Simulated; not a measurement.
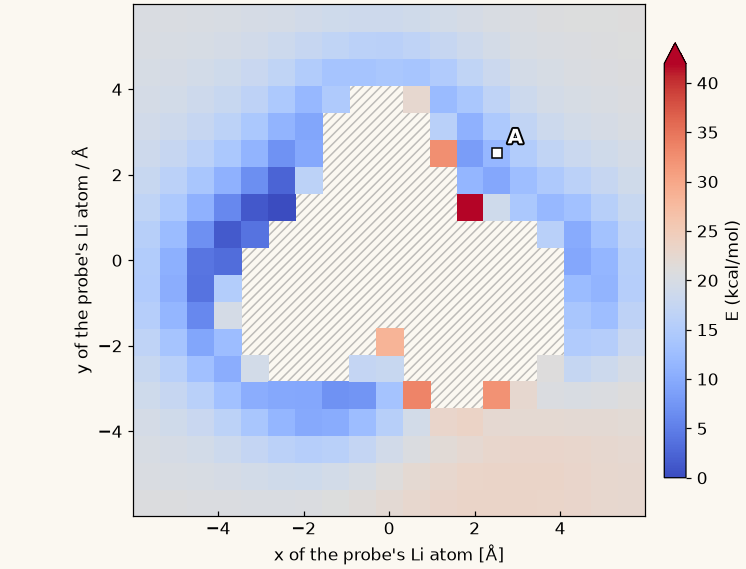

C₂H₂BClSe (SMILES ClC1=C([SeH])B1) with the probe Li+. The probe is moved over the molecule's main plane. Coordinates scanned: (1) x of the probe's Li atom; (2) y of the probe's Li atom. Nothing is relaxed (molecule and probe rigid). Grid: 19 × 19 points. At 88 points there is no value (left out of the scan, as a rule where atoms come close). All energies are given in kcal/mol relative to the lowest grid point. Level of theory: RHF/def2-SVP.

The picture shows one coloured cell a grid point, one colour for all values above the top of the scale, hatched blanks where no value was computed, the point A.

> Which way does the force act at A, and how strong is it?

A, at x of the probe's Li atom = 2.52 Å, y of the probe's Li atom = 2.52 Å, is not a stationary point. The computed force is 0.36 eV/Å in the plane, pointing down and left in the picture (components −0.30 and −0.20 eV/Å).

Time and hardware: the run behind this (8 atoms in its input) took 14 min of wall time on one thread of Arm Neoverse V2. The host was shared, and the program was a development build.
